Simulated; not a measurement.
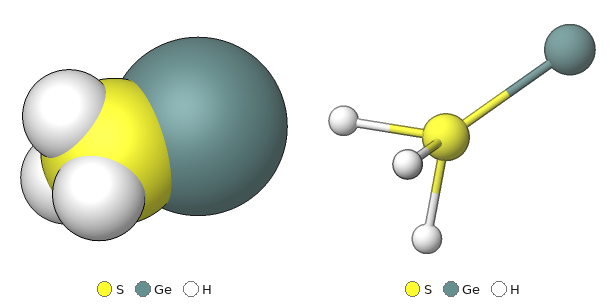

Simulated data, not a measurement (program: the program).

The same structure drawn twice, from different directions.

The species has charge −1 and is a spin singlet.

What does the picture show?

Formula GeH₃S⁻. This geometry has C3v symmetry.

Timing: the PBE0-D4/def2-TZVPD run behind this (5 atoms in its input) took 35 s on 2 threads of Intel Xeon at 2.5 GHz. The host was shared, and the program was a development build.
